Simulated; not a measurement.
# Cd on the Al site in AlN: how the atoms around it move

Cd on the Al site in AlN, a crystal with space group F4̄3m: charge state +1, in a supercell of 54 atoms. The atoms were relaxed with r²SCAN.

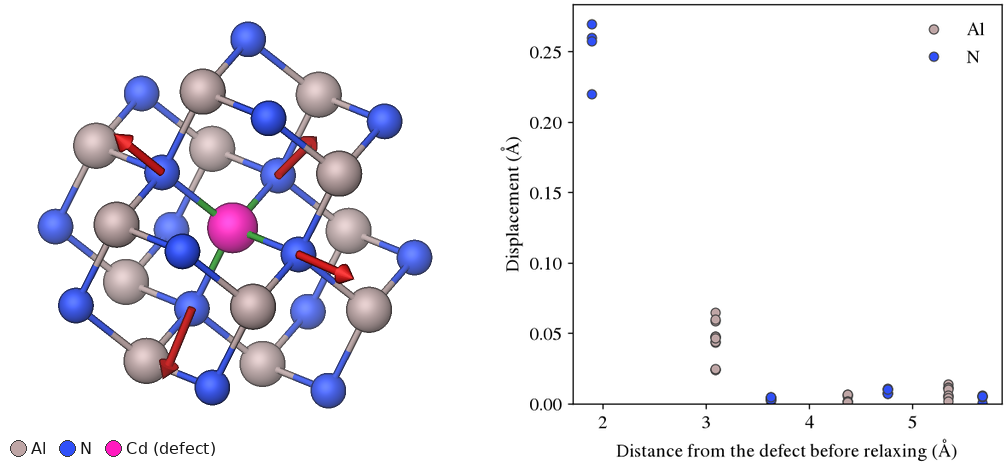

Left: the surroundings of the defect before relaxing, with arrows 6 times as long as the displacements. Right: how far each other atom moves.

The nearest neighbours of the Cd atom are four N. Their distance from it grows from 1.89 to 2.14 Å on average. The largest displacement of another atom is 0.27 Å; beyond 4.6 Å, half the shortest distance between a defect and its periodic image, no atom moves by more than 0.02 Å.

The run (relaxation of atoms, r2SCAN, Al26CdN27, 54 atoms, charge +1, k-mesh 1×1×1, cutoff 500 eV) took 80 s on 4 threads of Arm Neoverse V1, shared host.
